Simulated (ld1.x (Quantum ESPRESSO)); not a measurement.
# A TM potential for gold, from input to tests

Task: generate the file, and judge it by its errors in other configurations, its logarithmic derivatives, its ghosts and its cutoff.

Method: ld1.x (Quantum ESPRESSO) 7.5, PBE, scalar-relativistic.

## (1) The atom and the settings

The settings as typed:

```
element                 : gold (Au, Z = 79)
type                    : norm-conserving Troullier–Martins (Kleinman–Bylander form)
frozen core             : [Xe] 4f14
valence charge          : 11
reference configuration : 5d10 6s1 6p0
partial waves           : 6s (bound): rc 2.45 bohr; 6p (bound, empty): rc 3.25 bohr; 5d (bound): rc 1.40 bohr
local potential         : all-electron potential smoothed inside 1.30 bohr (lloc = -2)
core correction         : Bessel-smoothed model core inside 1.10 bohr
```

An earlier all-electron run gives the scale for the radii.

All-electron outer shells of the reference configuration (PBE, scalar-relativistic, ld1.x):

```tsv
shell	level (eV)	outermost node (bohr)	outermost maximum (bohr)
4f	-81.12	–	0.37
5p	-59.78	0.52	0.96
5d	-6.88	0.56	1.21
6s	-5.76	1.11	2.32
6p	-0.77	1.32	3.64
```

## (2) Generation

Au.in

```
 &input
   title='Au', zed=79., rel=1, dft='PBE', iswitch=3,
   config='[Xe] 4f14 5d10 6s1 6p0',
   nld=3, rlderiv=3.55, eminld=-3.0, emaxld=5.0, deld=0.02
 /
 &inputp
   pseudotype=2, tm=.true., lloc=-2, rcloc=1.30,
   nlcc=.true., new_core_ps=.true., rcore=1.10,
   file_pseudopw='Au.UPF', file_wfcaegen='ae.wfc', file_wfcncgen='nc.wfc', file_beta='beta', file_chi='chi'
 /
3
6S  1  0   1.00   0.00  2.45  2.45  0.0
6P  2  1   0.00   0.00  3.25  3.25  0.0
5D  3  2  10.00   0.00  1.40  1.40  0.0
 &test
   configts(1)='5d10 6s1 6p0'
 /
```

Command:

```console
ld1.x < Au.in > Au.out
```

The output, Au.out (without the banner and most projector matrices):

```text
     Program LD1 v.7.5
     --------------------------- All-electron run ----------------------------

     Au
     scalar relativistic calculation

     atomic number is 79.00
     dft =PBE   lsd =0 sic =0 latt =0  beta=0.20 tr2=1.0E-14
     Exchange-correlation= PBE
                           (   1   4   3   4   0   0   0)
     mesh =1279 r(mesh) = 100.03820 a.u. xmin = -7.00 dx = 0.01250
     1 Ry =  13.60569312 eV, c = 137.03599908

     n l     nl                  e(Ry)          e(Ha)          e(eV)
     1 0     1S 1( 2.00)     -5937.8510     -2968.9255    -80788.5789
     2 0     2S 1( 2.00)     -1047.6448      -523.8224    -14253.9334
     2 1     2P 1( 6.00)      -905.5357      -452.7678    -12320.4405
     3 0     3S 1( 2.00)      -247.2699      -123.6349     -3364.2783
     3 1     3P 1( 6.00)      -206.0597      -103.0298     -2803.5848
     4 0     4S 1( 2.00)       -53.6700       -26.8350      -730.2170
     4 1     4P 1( 6.00)       -40.1602       -20.0801      -546.4072
     3 2     3D 1(10.00)      -162.0868       -81.0434     -2205.3027
     5 0     5S 1( 2.00)        -7.9649        -3.9825      -108.3683
     5 1     5P 1( 6.00)        -4.3939        -2.1969       -59.7817
     4 2     4D 1(10.00)       -23.9531       -11.9765      -325.8979
     4 3     4F 1(14.00)        -5.9624        -2.9812       -81.1221
     5 2     5D 1(10.00)        -0.5054        -0.2527        -6.8769
     6 0     6S 1( 1.00)        -0.4235        -0.2117        -5.7619
     6 1     6P 1( 0.00)        -0.0566        -0.0283        -0.7702

     final scf error:  3.7E-15 reached in  36 iterations

     Etot =  -38023.750736 Ry,  -19011.875368 Ha, -517339.483893 eV

     Ekin =   42555.914499 Ry,   21277.957249 Ha,  579002.713236 eV
     Encl =  -94627.523971 Ry,  -47313.761986 Ha,-1287473.052139 eV
     Eh   =   14772.435361 Ry,    7386.217681 Ha,  200989.222207 eV
     Exc  =    -724.576625 Ry,    -362.288312 Ha,   -9858.367198 eV

     normalization and overlap integrals

     s(1S/1S) =  1.000000  <r> =   0.0169  <r2> =    0.0004  r(max) =   0.0104
     s(2S/2S) =  1.000000  <r> =   0.0711  <r2> =    0.0060  r(max) =   0.0604
     s(2P/2P) =  1.000000  <r> =   0.0642  <r2> =    0.0050  r(max) =   0.0501
     s(3S/3S) =  1.000000  <r> =   0.1838  <r2> =    0.0386  r(max) =   0.1704
     s(3P/3P) =  1.000000  <r> =   0.1851  <r2> =    0.0397  r(max) =   0.1683
     s(4S/4S) =  1.000000  <r> =   0.4070  <r2> =    0.1869  r(max) =   0.3841
     s(4P/4P) =  1.000000  <r> =   0.4335  <r2> =    0.2136  r(max) =   0.4038
     s(3D/3D) =  1.000000  <r> =   0.1677  <r2> =    0.0329  r(max) =   0.1378
     s(5S/5S) =  1.000000  <r> =   0.9270  <r2> =    0.9644  r(max) =   0.8441
     s(5P/5P) =  1.000000  <r> =   1.0731  <r2> =    1.3040  r(max) =   0.9565
     s(4D/4D) =  1.000000  <r> =   0.4584  <r2> =    0.2428  r(max) =   0.4088
     s(4F/4F) =  1.000000  <r> =   0.4987  <r2> =    0.3015  r(max) =   0.3746
     s(5D/5D) =  1.000000  <r> =   1.6193  <r2> =    3.1846  r(max) =   1.2129
     s(6S/6S) =  1.000000  <r> =   2.8675  <r2> =    9.5123  r(max) =   2.3234
     s(6P/6P) =  1.000000  <r> =   5.0740  <r2> =   31.4105  r(max) =   3.6439

     ------------------------ End of All-electron run ------------------------

     --------------------- Generating NC pseudopotential ---------------------

      Generating local potential from pseudized AE potential:
      Matching radius rcloc =   1.3000
      Enforcing V''(0)=0 (lloc=-2)

      Local pseudo, rcloc= 1.291 Estimated cut-off energy=    19.28 Ry

      Computing core charge for nlcc:

       r > 1.11 : true rho core
      Core charge pseudized with two Bessel functions
      Integrated core pseudo-charge :  18.12

      Wfc   6S  rcut= 2.473  Using Troullier-Martins method

      Wfc   6P  rcut= 3.256  Using Troullier-Martins method

      Wfc   5D  rcut= 1.392  Using Troullier-Martins method

     ------------------- End of pseudopotential generation -------------------

     [... the all-electron block is printed once more ...]


     Computing logarithmic derivative in   3.53185
     Computing logarithmic derivative in   3.53185
     Computing the partial wave expansion
     R is outside the sphere for l=    0 j= 0.00
     R is outside the sphere for l=    1 j= 0.00
     R is outside the sphere for l=    2 j= 0.00

     ---------------------- Testing the pseudopotential ----------------------

     Au
     scalar relativistic calculation

     atomic number is 79.00   valence charge is 11.00
     dft =PBE   lsd =0 sic =0 latt =0  beta=0.20 tr2=1.0E-14
     mesh =1279 r(mesh) = 100.03820 xmin = -7.00 dx = 0.01250

     n l     nl             e AE (Ry)        e PS (Ry)    De AE-PS (Ry)
     3 2     5D   1(10.00)       -0.50544       -0.50544       -0.00000
     1 0     6S   1( 1.00)       -0.42349       -0.42350        0.00000
     2 1     6P   1( 0.00)       -0.05661       -0.05661       -0.00000

     eps = 6.1E-15  iter =  5

     Etot =  -38023.750736 Ry,  -19011.875368 Ha, -517339.483893 eV
     Etotps =  -108.078563 Ry,     -54.039282 Ha,   -1470.483767 eV

     Ekin =      49.233567 Ry,      24.616784 Ha,     669.856806 eV
     Encl =    -167.391639 Ry,     -83.695820 Ha,   -2277.479277 eV
     Ehrt =      64.107831 Ry,      32.053916 Ha,     872.231479 eV
     Ecxc =     -55.566445 Ry,     -27.783223 Ha,    -756.020003 eV
     (Ecc =     -40.277291 Ry,     -20.138646 Ha,    -548.000467 eV)
     Epseu=       1.538123 Ry,       0.769061 Ha,      20.927228 eV

     ---------------------- End of pseudopotential test ----------------------
```

Wall time 1.6 s (1 thread of Neoverse-V2, shared host). This counts the later configuration tests of the new file too.

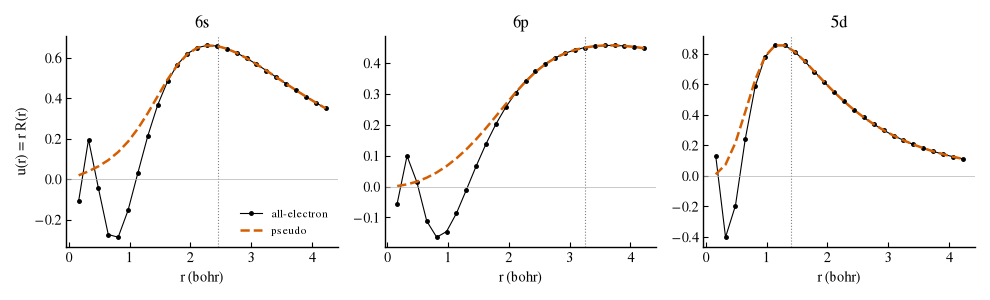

Bound waves of the atom and their pseudo partners (6s, 6p, 5d), with the matching radii dotted. The curves join 26 sampled radii, too few to resolve the innermost nodes.

## (3) Transferability test

Au.test.in

```
 &input
   title='Au', zed=79., rel=1, dft='PBE', iswitch=2,
   config='[Xe] 4f14 5d10 6s1 6p0'
 /
 &test
   file_pseudo='Au.UPF', nconf=8,
   configts(1)='5d10 6s1 6p0',
   configts(2)='5d10 6s0 6p0',
   configts(3)='5d9 6s0 6p0',
   configts(4)='5d8 6s0 6p0',
   configts(5)='5d9 6s1 6p0',
   configts(6)='5d10 6s0.5 6p0',
   configts(7)='5d9 6s2 6p0',
   configts(8)='5d10 6s0 6p1'
 /
```

Command:

```console
ld1.x < Au.test.in > Au.test.out
```

Au.test.out, the pseudopotential blocks, each with the warnings that came before it:

```text
     ---------------------- Testing the pseudopotential ----------------------

     Au
     scalar relativistic calculation

     atomic number is 79.00   valence charge is 11.00
     dft =PBE   lsd =0 sic =0 latt =0  beta=0.20 tr2=1.0E-14
     mesh =1279 r(mesh) = 100.03820 xmin = -7.00 dx = 0.01250

     n l     nl             e AE (Ry)        e PS (Ry)    De AE-PS (Ry)
     3 2     5D   1(10.00)       -0.50544       -0.50544       -0.00000
     1 0     6S   1( 1.00)       -0.42349       -0.42350        0.00000
     2 1     6P   1( 0.00)       -0.05661       -0.05661        0.00000

     eps = 4.5E-15  iter =  4

     Etot =  -38023.750736 Ry,  -19011.875368 Ha, -517339.483893 eV
     Etotps =  -108.078565 Ry,     -54.039282 Ha,   -1470.483786 eV

     Ekin =      49.233566 Ry,      24.616783 Ha,     669.856788 eV
     Encl =    -167.391640 Ry,     -83.695820 Ha,   -2277.479283 eV
     Ehrt =      64.107832 Ry,      32.053916 Ha,     872.231484 eV
     Ecxc =     -55.566445 Ry,     -27.783223 Ha,    -756.020004 eV
     (Ecc =     -40.277291 Ry,     -20.138646 Ha,    -548.000467 eV)
     Epseu=       1.538123 Ry,       0.769061 Ha,      20.927229 eV

     ---------------------- End of pseudopotential test ----------------------

     Warning: n=2, l=1 expected 0 nodes, found 1
     ---------------------- Testing the pseudopotential ----------------------

     Au
     [...]
     n l     nl             e AE (Ry)        e PS (Ry)    De AE-PS (Ry)
     3 2     5D   1(10.00)       -1.12658       -1.12565       -0.00093
     1 0     6S   1( 0.00)       -0.97100       -0.97317        0.00217
     2 1     6P   1( 0.00)       -0.49333       -0.49479        0.00146

     eps = 5.6E-17  iter =  7

     Etot =  -38023.059216 Ry,  -19011.529608 Ha, -517330.075284 eV
     Etotps =  -107.385826 Ry,     -53.692913 Ha,   -1461.058594 eV
     dEtot_ae =       0.691520 Ry
     dEtot_ps =       0.692739 Ry,   Delta E=      -0.001219 Ry

     [...]
     ---------------------- End of pseudopotential test ----------------------

     ---------------------- Testing the pseudopotential ----------------------

     Au
     [...]
     n l     nl             e AE (Ry)        e PS (Ry)    De AE-PS (Ry)
     3 2     5D   1( 9.00)       -2.00902       -2.01291        0.00389
     1 0     6S   1( 0.00)       -1.67262       -1.67492        0.00230
     2 1     6P   1( 0.00)       -1.07406       -1.07406        0.00000

     eps = 1.0E-15  iter =  7

     Etot =  -38021.500442 Ry,  -19010.750221 Ha, -517308.867094 eV
     Etotps =  -105.825843 Ry,     -52.912921 Ha,   -1439.833940 eV
     dEtot_ae =       2.250293 Ry
     dEtot_ps =       2.252722 Ry,   Delta E=      -0.002429 Ry

     [...]
     ---------------------- End of pseudopotential test ----------------------

     ---------------------- Testing the pseudopotential ----------------------

     Au
     [...]
     n l     nl             e AE (Ry)        e PS (Ry)    De AE-PS (Ry)
     3 2     5D   1( 8.00)       -2.98610       -3.00163        0.01553  !
     1 0     6S   1( 0.00)       -2.44533       -2.45026        0.00493
     2 1     6P   1( 0.00)       -1.73688       -1.73688        0.00000

     eps = 3.1E-15  iter = 24

     Etot =  -38019.010518 Ry,  -19009.505259 Ha, -517274.989951 eV
     Etotps =  -103.326278 Ry,     -51.663139 Ha,   -1405.825633 eV
     dEtot_ae =       4.740217 Ry
     dEtot_ps =       4.752287 Ry,   Delta E=      -0.012069 Ry

     [...]
     ---------------------- End of pseudopotential test ----------------------

     ---------------------- Testing the pseudopotential ----------------------

     Au
     [...]
     n l     nl             e AE (Ry)        e PS (Ry)    De AE-PS (Ry)
     3 2     5D   1( 9.00)       -1.29887       -1.30261        0.00374
     1 0     6S   1( 1.00)       -1.05448       -1.05344       -0.00103
     2 1     6P   1( 0.00)       -0.54241       -0.54241        0.00000

     eps = 1.3E-15  iter =  9

     Etot =  -38022.859664 Ry,  -19011.429832 Ha, -517327.360245 eV
     Etotps =  -107.185983 Ry,     -53.592992 Ha,   -1458.339598 eV
     dEtot_ae =       0.891072 Ry
     dEtot_ps =       0.892581 Ry,   Delta E=      -0.001510 Ry

     [...]
     ---------------------- End of pseudopotential test ----------------------

     ---------------------- Testing the pseudopotential ----------------------

     Au
     [...]
     n l     nl             e AE (Ry)        e PS (Ry)    De AE-PS (Ry)
     3 2     5D   1(10.00)       -0.80563       -0.80509       -0.00054
     1 0     6S   1( 0.50)       -0.68907       -0.68996        0.00089
     2 1     6P   1( 0.00)       -0.26240       -0.26292        0.00051

     eps = 8.9E-16  iter =  8

     Etot =  -38023.473458 Ry,  -19011.736729 Ha, -517335.711335 eV
     Etotps =  -107.800974 Ry,     -53.900487 Ha,   -1466.706964 eV
     dEtot_ae =       0.277278 Ry
     dEtot_ps =       0.277591 Ry,   Delta E=      -0.000313 Ry

     [...]
     ---------------------- End of pseudopotential test ----------------------

     ---------------------- Testing the pseudopotential ----------------------

     Au
     [...]
     n l     nl             e AE (Ry)        e PS (Ry)    De AE-PS (Ry)
     3 2     5D   1( 9.00)       -0.65775       -0.66268        0.00492
     1 0     6S   1( 2.00)       -0.48970       -0.48738       -0.00231
     2 1     6P   1( 0.00)       -0.08110       -0.07950       -0.00161

     eps = 8.3E-15  iter =  9

     Etot =  -38023.626286 Ry,  -19011.813143 Ha, -517337.790677 eV
     Etotps =  -107.951072 Ry,     -53.975536 Ha,   -1468.749157 eV
     dEtot_ae =       0.124449 Ry
     dEtot_ps =       0.127493 Ry,   Delta E=      -0.003044 Ry

     [...]
     ---------------------- End of pseudopotential test ----------------------

     ---------------------- Testing the pseudopotential ----------------------

     Au
     [...]
     n l     nl             e AE (Ry)        e PS (Ry)    De AE-PS (Ry)
     3 2     5D   1(10.00)       -0.66180       -0.66163       -0.00017
     1 0     6S   1( 0.00)       -0.53951       -0.54026        0.00075
     2 1     6P   1( 1.00)       -0.13377       -0.13396        0.00019

     eps = 5.1E-16  iter = 10

     Etot =  -38023.364987 Ry,  -19011.682494 Ha, -517334.235523 eV
     Etotps =  -107.692413 Ry,     -53.846206 Ha,   -1465.229916 eV
     dEtot_ae =       0.385748 Ry
     dEtot_ps =       0.386152 Ry,   Delta E=      -0.000404 Ry

     [...]
     ---------------------- End of pseudopotential test ----------------------
```

The tests as a table, with energies relative to 5d10 6s1 6p0. A star marks tests that logged a warning.

```csv
valence configuration,charge,ΔE all-electron (eV),error AE − PS (meV)
5d10 6s0 6p0 *,+1,9.409,-17
5d9 6s0 6p0,+2,30.617,-33
5d8 6s0 6p0,+3,64.494,-164
5d9 6s1 6p0,+1,12.124,-21
5d10 6s0.5 6p0,+0.5,3.773,-4.3
5d9 6s2 6p0,0,1.693,-41
5d10 6s0 6p1,0,5.248,-5.5
```

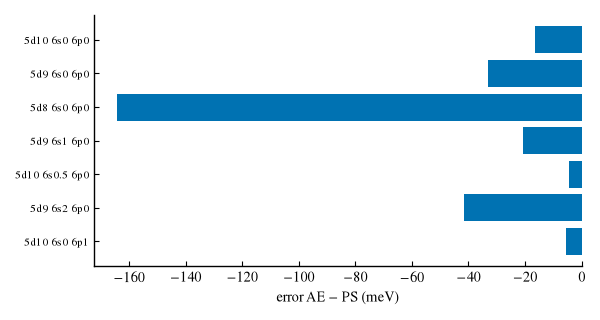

Error of the potential in each test configuration.

## (4) Does it scatter like the atom?

Taken from the files of the generation run. The phase is arctan(r·u′/u) with u = r·R, unwrapped, with energies in Ry. A pole is an energy at which the radial function vanishes at the test radius. The pseudo phase is shifted by a multiple of π to meet the all-electron one at the reference energy. Levels narrower than the energy grid can be missing from the poles. The last column is the largest difference on the grid between −1 and +1 Ry.

| channel | radius (bohr) | reference (Ry) | poles AE | poles PS | window around the reference with phases within 0.05 rad (Ry) | largest difference near zero (rad) |
| --- | --- | --- | --- | --- | --- | --- |
| s | 3.53 | -0.42 | 0.07, 4.31 | 0.06, 3.81 | below 1.4 | 0.007 |
| p | 3.53 | -0.06 | 1.03 | -1.35, 1.04 | -1.3 to 2.5 | 0.002 |
| d | 3.53 | -0.51 | -0.44, 2.72 | -0.44, 2.71 | below 4.7 | 0.002 |

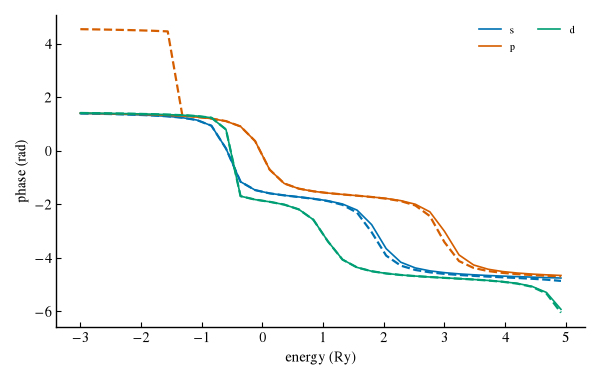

All-electron (solid) and pseudo (dashed) phases against energy.

## (5) Plane-wave convergence, by spherical Bessel functions

This step uses the generator's waves and projectors in a separate script. Basis: spherical Bessel functions vanishing at 20 bohr, q² up to the cutoff; potential fixed at the reference.

All-electron valence levels (Ry): 6s -0.4235, 6p -0.0566, 5d -0.5054. The lowest levels of each channel (Ry) by cutoff; the last column sums, over occupied levels, occupation times the distance from the level at 400 Ry. A positive value at high cutoff is not a bound level.

| cutoff (Ry) | s #1 | s #2 | p #1 | p #2 | d #1 | f #1 | Σ f·Δε (mRy) |
| --- | --- | --- | --- | --- | --- | --- | --- |
| 8 | -1.4528 | -0.4165 | -0.0564 | 0.0581 | 0.0509 | 0.1148 | 5570.8 |
| 12 | -3.5524 | -0.4187 | -0.0566 | 0.0581 | -0.0750 | 0.1148 | 4309.2 |
| 21 | -5.3510 | -0.4232 | -0.8530 | -0.0565 | -0.3854 | 0.1148 | 1200.9 |
| 30 | -5.5936 | -0.4234 | -1.2651 | -0.0565 | -0.4810 | 0.1148 | 244.9 |
| 45 | -5.6204 | -0.4235 | -1.3455 | -0.0565 | -0.5045 | 0.1148 | 9.3 |
| 55 | -5.6207 | -0.4235 | -1.3465 | -0.0565 | -0.5047 | 0.1148 | 7.9 |
| 80 | -5.6219 | -0.4235 | -1.3471 | -0.0565 | -0.5053 | 0.1148 | 1.0 |
| 100 | -5.6220 | -0.4235 | -1.3473 | -0.0565 | -0.5054 | 0.1148 | 0.2 |
| 400 | -5.6220 | -0.4235 | -1.3473 | -0.0565 | -0.5054 | 0.1148 | 0.0 |

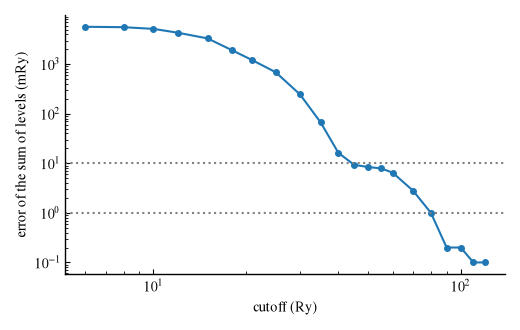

Occupation-weighted error of the valence levels against the cutoff; the dotted lines mark 10 and 1 mRy.

The sum stays within 10 mRy from 45 Ry and within 1 mRy from 80 Ry. The sum leaves out empty levels, which can need more. Ghost test: ghost states, bound below the all-electron valence or empty levels of the same l: s at -76.5 eV, p at -18.3 eV.

## (6) Results

| quantity | value |
| --- | --- |
| cutoffs for 10 and 1 mRy, occupied levels | 45 Ry and 80 Ry |
| bound ghosts | s at -76.49 eV, p at -18.33 eV |
| largest test error (AE − PS) | -164 meV, for 5d8 6s0 6p0 |
| largest phase difference near zero energy, channels read | 0.007 rad |

It has a bound ghost (s, p), a state that the atom doesn't have, and that rules the file out. By total energies transferability is fair for so large an energy: the largest error is 164 meV on 64.5 eV, for 5d8 6s0 6p0. That test lies far up in energy; among those under 40 eV, nearer to bonding, the largest error is 41 meV. By its cutoff, 45 Ry for the looser tolerance, it is of middling hardness. The slowest occupied level is 5d: taken alone it needs 45 Ry to come within 1 mRy, against 18 Ry for 6s. Near zero energy the phases of the channels with partial waves agree within 0.007 rad. The pseudo curves have a pole with no partner nearby in the atom's: p at -1.35 Ry. All of this concerns the isolated atom, not yet a solid.
